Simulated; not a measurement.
A series of calculations on TaH$_{4}$O$_{3}$ClF$_{2}$

### Relaxation

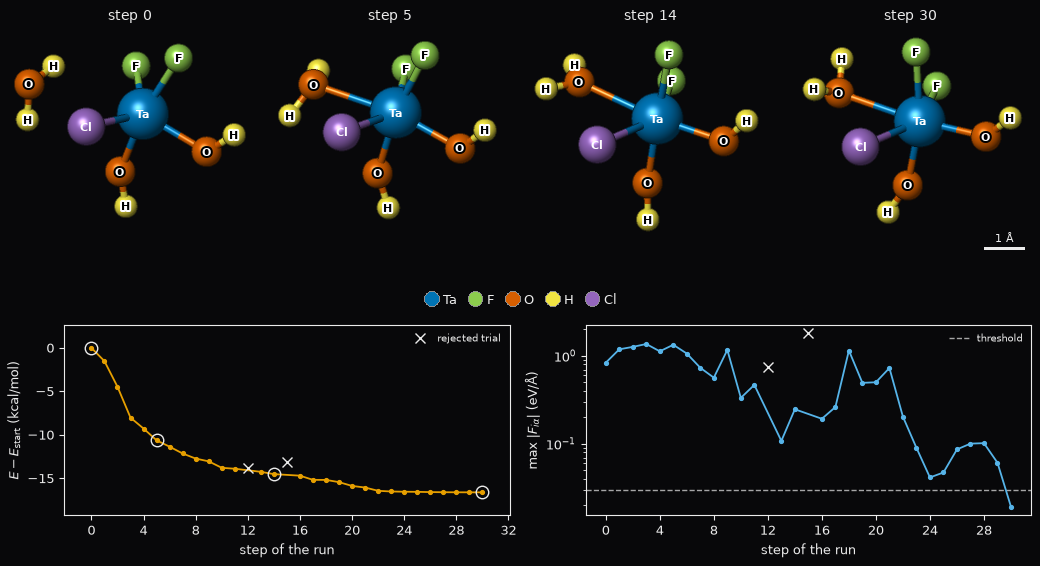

Frames of a relaxation of TaH4O3ClF2, marked on the history of the run. A ball-and-stick model, seen from a free direction.

The run was meant to prepare an end point of a later path (reaction) calculation, from a guessed geometry; whether the relaxed structure still is that end point isn't judged here.

Level of theory: RKS PBE0-D4/def2-SVP.

Input
```yaml
crystal:
  periodic: [false, false, false]
  atoms:
    - { symbol: Ta, position_ang: [-0.182173, -0.049634, 0.073819] }
    - { symbol: F, position_ang: [1.726584, -0.120928, 0.181069] }
    - { symbol: F, position_ang: [-0.166999, -0.232712, 1.965571] }
    - { symbol: O, position_ang: [-0.16031, -0.230408, -1.801479] }
    - { symbol: H, position_ang: [-0.42668, -0.690843, -2.601273] }
    - { symbol: Cl, position_ang: [-1.564066, 1.790269, 0.18084] }
    - { symbol: O, position_ang: [-1.193192, -1.650874, 0.108291] }
    - { symbol: H, position_ang: [-1.443089, -2.006973, 0.971486] }
    - { symbol: O, position_ang: [1.639851, 2.315195, -1.102804] }
    - { symbol: H, position_ang: [1.387567, 2.024196, -1.988673] }
    - { symbol: H, position_ang: [2.311207, 1.648712, -0.834147] }
basis:
  gaussian: { orbitals: def2-SVP }
hamiltonian:
  xc: pbe0
  dispersion: d4
relax:
  f_tol: 0.03
  max_steps: 50
```

Run as
```bash
dft run input.yaml --threads 4 --pin off --max-ram 5120MiB --backend cpu --events-out ev --progress --plain --runs-dir out
```

**What happens along the run?**

H10 moves most after the best rigid fit: 1.42 Å. Largest moves by element: H 1.42 Å, F 1.17 Å, O 0.79 Å, Cl 0.63 Å, Ta 0.37 Å. Some distances before and after: Ta1–O9 3.209 → 2.311 Å, Ta1–H10 3.319 → 2.787 Å, Ta1–H11 3.151 → 2.814 Å, Ta1–Cl6 2.304 → 2.393 Å. New bonds form, among them: Ta1–O9 (3.21 → 2.31 Å). Bond angles that change, for instance: F2–Ta1–Cl6 128.7° → 153.2°, Ta1–O7–H8 117.8° → 134.6°, F2–Ta1–O7 120.0° → 103.2°. The energy falls by 16.6 kcal/mol in 28 accepted moves (30 points after the start). The largest force component goes from 0.84 to 0.019 eV/Å. The line search rejected the trial steps at points 12, 15 of the run, counted from 0. The run took 89 s on 4 threads of Arm Neoverse V2 (shared host), peak memory 0.43 GiB. From step 0 to 5: O9 moves most (0.67 Å), energy −10.6 kcal/mol. From step 5 to 14: H10 moves most (0.87 Å), energy −3.89 kcal/mol. From step 14 to 30: H5 moves most (0.52 Å), energy −2.10 kcal/mol.

```tsv
step	E − E(0), kcal/mol	largest force component, eV/Å	note
0	0.00	0.8362	
1	-1.52	1.1877	
2	-4.47	1.2658	
3	-8.02	1.3650	
4	-9.27	1.1273	
5	-10.63	1.3376	
6	-11.36	1.0632	
7	-12.14	0.7324	
8	-12.73	0.5657	
9	-13.05	1.1702	
10	-13.79	0.3333	
11	-13.90	0.4680	
12	-13.79	0.7563	rejected
13	-14.25	0.1082	
14	-14.51	0.2474	
15	-13.16	1.8006	rejected
16	-14.69	0.1929	
17	-15.17	0.2622	
18	-15.18	1.1511	
19	-15.44	0.4940	
21	-16.06	0.7285	
22	-16.43	0.2036	
23	-16.51	0.0903	
24	-16.54	0.0416	
25	-16.55	0.0473	
26	-16.58	0.0865	
27	-16.59	0.1007	
28	-16.60	0.1019	
29	-16.61	0.0611	
30	-16.61	0.0193
```

### Relaxation

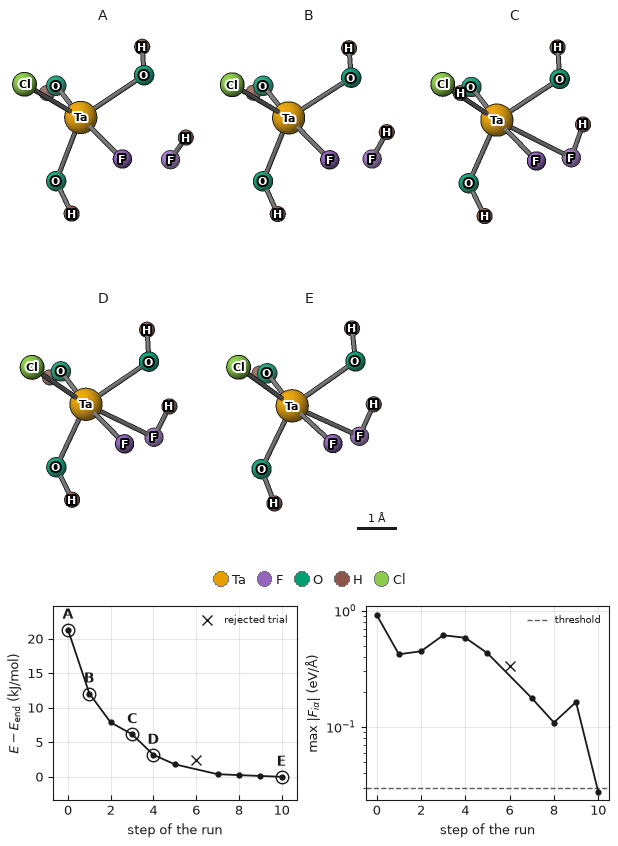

Frames of a relaxation of TaH4O3ClF2, marked on the history of the run. A ball-and-stick model, seen at a tilt.

The run was meant to prepare an end point of a later path (reaction) calculation, from a guessed geometry; whether the relaxed structure still is that end point isn't judged here.

Computed with an electronic-structure code, RKS PBE0-D4/def2-SVP.

Input file:
```yaml
crystal:
  periodic: [false, false, false]
  atoms:
    - { symbol: Ta, position_ang: [-0.509006, 0.580498, -0.264089] }
    - { symbol: F, position_ang: [2.332603, -0.717666, -0.166668] }
    - { symbol: F, position_ang: [0.094962, 0.694513, 1.530201] }
    - { symbol: O, position_ang: [-0.52703, 0.112329, -2.094472] }
    - { symbol: H, position_ang: [-0.40755, -0.633077, -2.685562] }
    - { symbol: Cl, position_ang: [-2.455703, 1.787737, -0.126207] }
    - { symbol: O, position_ang: [-0.821337, -1.252571, 0.145391] }
    - { symbol: H, position_ang: [-0.519589, -1.661217, 0.965071] }
    - { symbol: O, position_ang: [1.051598, 1.757443, -0.612927] }
    - { symbol: H, position_ang: [1.223767, 1.94393, -1.543712] }
    - { symbol: H, position_ang: [2.465985, 0.184082, 0.005676] }
basis:
  gaussian: { orbitals: def2-SVP }
hamiltonian:
  xc: pbe0
  dispersion: d4
relax:
  f_tol: 0.03
  max_steps: 50
```

Launched with:
```bash
dft run input.yaml --threads 4 --pin off --max-ram 5120MiB --backend cpu --events-out ev --progress --plain --runs-dir out
```

What happens along the run?

Answer. The largest move after the best rigid fit is that of H11, 0.63 Å. By element the largest moves are H 0.63 Å, F 0.55 Å, Cl 0.24 Å, Ta 0.23 Å, O 0.20 Å. Among the contacts that change: Ta1–F2 3.126 → 2.367 Å, Ta1–H11 3.013 → 2.345 Å, F2–H11 0.928 → 0.991 Å, Ta1–O9 1.986 → 2.016 Å. New bonds form, among them: Ta1–F2 (3.13 → 2.37 Å). Among the angles between lasting bonds that change: O7–Ta1–O9 137.5° → 146.4°, Ta1–O4–H5 142.1° → 150.9°, Ta1–O7–H8 122.6° → 128.8°. Over 9 accepted moves (10 points after the start) the energy falls by 21.3 kJ/mol. The largest force component goes from 0.92 to 0.028 eV/Å. The line search rejected the trial step at point 6 of the run, counted from 0. From step 0 to 1: H11 moves most (0.19 Å), energy −9.25 kJ/mol. From step 1 to 3: H11 moves most (0.32 Å), energy −5.90 kJ/mol. From step 3 to 4: F2 moves most (0.17 Å), energy −2.98 kJ/mol. From step 4 to 10: H5 moves most (0.15 Å), energy −3.18 kJ/mol.

Limits of the set-up: the start holds two separate molecules, 2.2 Å apart at their closest, whose relative position is a soft coordinate.

### Path

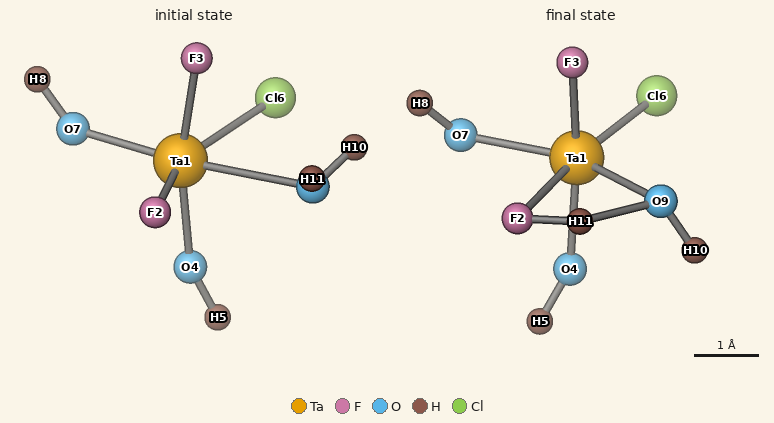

The two relaxed end points of a path for TaH4O3ClF2. A ball-and-stick model, seen at a tilt.

Level of theory: RKS PBE0-D4/def2-SVP.

Settings: 7 movable images; climbing image; force threshold 0.03 eV/Å; iteration limit 60.

Start:
```xyz
11

Ta   -0.0379   -0.1291   -0.2494
F     1.7171   -0.8507   -0.2028
F     0.4104    0.6685    1.4308
O    -0.2506   -0.5759   -2.0575
H    -0.2262   -0.4605   -3.0074
Cl   -1.6041    1.6653   -0.4787
O    -1.0787   -1.4870    0.5068
H    -1.3335   -1.7227    1.4039
O     1.3100    1.6140   -0.9477
H     0.8661    2.4559   -0.7665
H     2.1562    1.6181   -0.4787
```

End:
```xyz
11

Ta   -0.3468    0.4393   -0.2361
F     1.8241   -0.4980   -0.1218
F     0.1257    0.7474    1.5757
O    -0.3067   -0.0532   -2.0578
H    -0.1048   -0.6842   -2.7506
Cl   -2.2532    1.7211   -0.2823
O    -0.8645   -1.3013    0.2988
H    -0.6014   -1.7945    1.0827
O     1.1854    1.7033   -0.5792
H     1.2738    2.0554   -1.4739
H     1.9970    0.4609   -0.3028
```

### What barrier does the band find between them, and by what path?

Forward barrier 93.8 kJ/mol, backward barrier 0.1 kJ/mol, with image 7 at the top; the reaction energy is +93.7 kJ/mol. Forming: F2–H11 (2.52 → 1.04 at the top → 0.99 Å). The band is converged. At the top, the vibrational analysis gives one imaginary mode (171i cm⁻¹), as a transition state must have.

Energies of the converged images:

```csv
image,path (Å),E (kJ/mol)
0,0.00,0.0
1,0.45,4.2
2,0.89,9.0
3,1.34,12.9
4,1.78,18.8
5,2.23,30.2
6,2.68,60.8
7,3.12,93.8
8,3.32,93.7
```

The geometry at the top of the path:

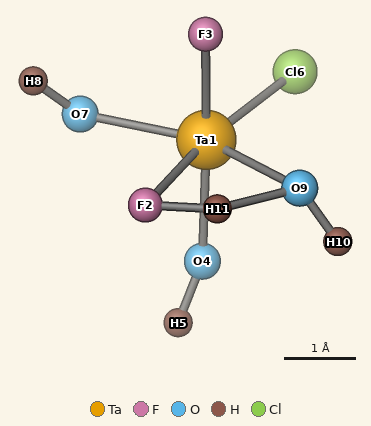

Cost: 7.9 min on 4 threads of Arm Neoverse V2, with other jobs on the host, peak memory 0.43 GiB.
